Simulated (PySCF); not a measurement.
NMR shielding calculation of C4H5N3Si

- system: C4H5N3Si, SMILES N#Cc1cn([SiH3])cn1
- method: GIAO B97-2/pcseg-1 NMR shielding, non-relativistic, gas phase (PySCF 2.14.0)

The geometry comes from this level: GFN2-xTB. It belongs to a series of runs on one base structure; here: B97-2/pcseg-1; conv 1e-07. Figures and captions count atoms from 1; the log counts them from 0 in places.

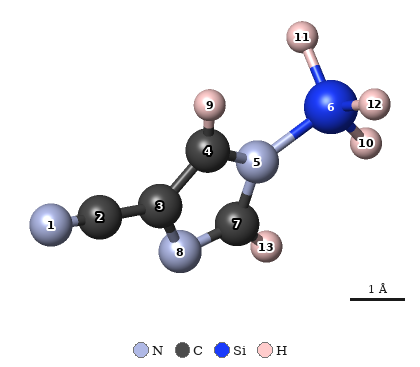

Fig. 1: The input geometry (ball-and-stick view, seen at a tilt; atoms are numbered from 1 in the order of the input). Bond lengths as drawn: C–C 1.37 to 1.40 Å, C–H 1.07 Å, C–N 1.15 to 1.37 Å, H–Si 1.46 Å and N–Si 1.76 Å.

The input:
```
{"job": {"kind": "nmr", "xc": "B97-2", "basis": "pcseg-1", "pop": false, "scf": {"conv": 1e-07}}, "charge": 0, "multiplicity": 1}
N      4.138408     0.374408     0.309819
C      3.033274     0.100082     0.176024
C      1.669483    -0.199792     0.022393
C      0.600477     0.640230     0.215269
N     -0.527693    -0.080818    -0.050724
Si    -2.187195     0.501219     0.038149
C     -0.077644    -1.325977    -0.392815
N      1.208251    -1.435601    -0.361539
H      0.562853     1.667573     0.514050
H     -2.983136    -0.659151    -0.341078
H     -2.404648     0.927750     1.418119
H     -2.290251     1.609578    -0.907563
H     -0.746569    -2.119015    -0.657833
```

The first line tells a small driver script what to run in PySCF; the rest is the geometry in Å.

Machine: 1 CPU thread, shared host.

Command:
```bash
OMP_NUM_THREADS=1 python <driver script> task.json out
```

Log:
```
final grid: 116600 points
cycle   1  E = -608.9260538814  dE =  1.470e+00  |g| = 4.642e-01  |ddm| = 4.179e+00
cycle   2  E = -608.7576313570  dE =  1.684e-01  |g| = 9.757e-01  |ddm| = 1.818e+00
cycle   3  E = -608.9822120209  dE = -2.246e-01  |g| = 1.043e-01  |ddm| = 1.166e+00
cycle   4  E = -608.9836369765  dE = -1.425e-03  |g| = 7.606e-02  |ddm| = 1.812e-01
cycle   5  E = -608.9848465017  dE = -1.210e-03  |g| = 2.201e-02  |ddm| = 8.155e-02
cycle   6  E = -608.9849426286  dE = -9.613e-05  |g| = 7.073e-03  |ddm| = 2.425e-02
cycle   7  E = -608.9849541397  dE = -1.151e-05  |g| = 1.465e-03  |ddm| = 8.465e-03
cycle   8  E = -608.9849546901  dE = -5.505e-07  |g| = 3.014e-04  |ddm| = 1.909e-03
cycle   9  E = -608.9849547076  dE = -1.750e-08  |g| = 1.366e-04  |ddm| = 4.053e-04
converged SCF energy = -608.9849547076

GIAO shielding tensors (ppm)
atom      isotropic    diamagn.    paramagn.     s11        s22        s33       span
  0 N      -21.825     338.087    -359.911   -179.110   -127.698    241.335    420.445
  1 C       83.118     260.732    -177.614    -24.245    -16.581    290.181    314.426
  2 C       69.129     257.961    -188.832     -1.872     80.222    129.038    130.910
  3 C       63.638     252.719    -189.081    -22.329     65.181    148.063    170.391
  4 N      100.670     331.736    -231.065     11.872     84.338    205.800    193.928
  5 Si     397.376     880.059    -482.682    376.173    378.519    437.436     61.263
  6 C       54.789     250.571    -195.782    -17.143     67.770    113.740    130.883
  7 N      -24.766     330.495    -355.260   -241.599    -75.018    242.320    483.919
  8 H       24.597      32.277      -7.680     21.843     24.385     27.563      5.720
  9 H       26.982      29.415      -2.432     23.032     26.346     31.569      8.538
 10 H       26.850      29.241      -2.391     23.145     25.293     32.112      8.967
 11 H       26.850      29.240      -2.390     23.144     25.295     32.111      8.967
 12 H       24.781      30.528      -5.747     20.565     25.859     27.921      7.356
```

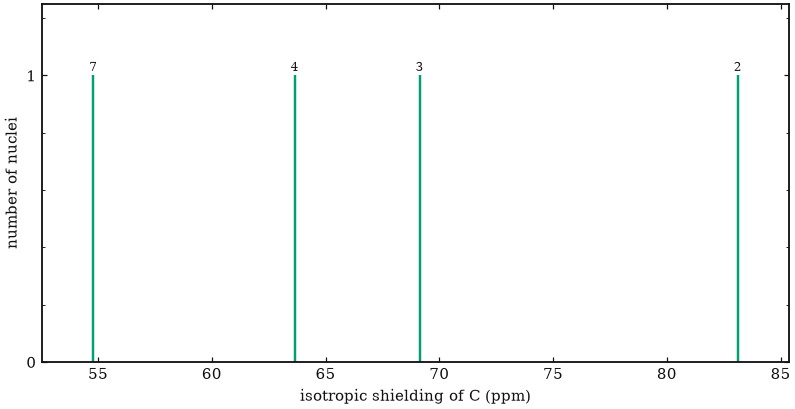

Fig. 2: Isotropic shieldings of the carbon nuclei in this fixed geometry, labelled by atom number; shielding grows to the right, so chemical shift grows to the left. The least shielded is C7 (54.8 ppm), the most shielded C2 (83.1 ppm).

Key numbers:

- outcome: converged
- total energy: −608.984955 hartree
- HOMO: −7.22 eV
- LUMO: −0.94 eV
- dipole moment: 7.91 D
- isotropic shielding, N: −24.8 to 100.7 ppm
- isotropic shielding, C: 54.8 to 83.1 ppm
- isotropic shielding, Si: 397.4 ppm
- isotropic shielding, H: 24.6 to 27.0 ppm
- wall time: 11 s
- peak memory: 0.69 GiB

Notes:

Settings chosen away from the usual ones: B97-2/pcseg-1; conv 1e-07.

Hardware: one thread of Arm Neoverse V2. The machine was shared with other jobs.
